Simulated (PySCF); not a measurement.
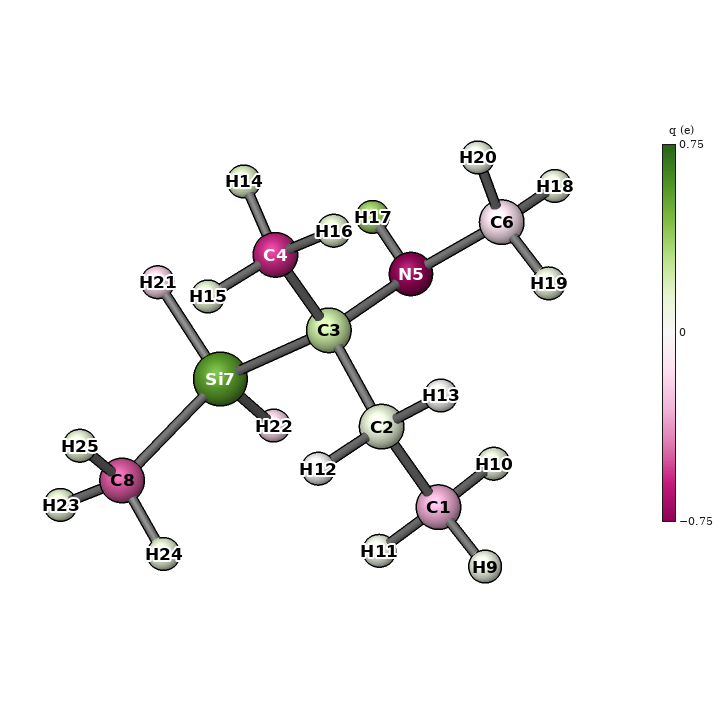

Atoms are coloured by their ESP-fitted charges. The computed structure is the end point of a GFN2-xTB optimisation. No frequency run is at hand to confirm it as a minimum. Level of theory: PBE0/pcSseg-1, gas phase (PySCF 2.14.0).

Give the ESP-fitted charges atom by atom.

| atom | value (e) |
| --- | --- |
| C1 | −0.32 |
| C2 | 0.11 |
| C3 | 0.24 |
| C4 | −0.58 |
| N5 | −0.73 |
| C6 | −0.12 |
| Si7 | 0.56 |
| C8 | −0.50 |
| H9 | 0.07 |
| H10 | 0.10 |
| H11 | 0.07 |
| H12 | −0.01 |
| H13 | 0.02 |
| H14 | 0.16 |
| H15 | 0.13 |
| H16 | 0.14 |
| H17 | 0.35 |
| H18 | 0.10 |
| H19 | 0.10 |
| H20 | 0.07 |
| H21 | −0.17 |
| H22 | −0.16 |
| H23 | 0.12 |
| H24 | 0.12 |
| H25 | 0.11 |

The geometry is semi-empirical. Around Si such bond lengths and angles can be off by a tenth of an ångström or more and by several degrees, and values that hang on the shape move with them.

Run time: the PBE0/pcSseg-1 NMR shielding run behind this (25 atoms in its input) took 55 s on one thread of Arm Neoverse V1, with a peak memory of 1.1 GiB. The host was shared with other jobs.
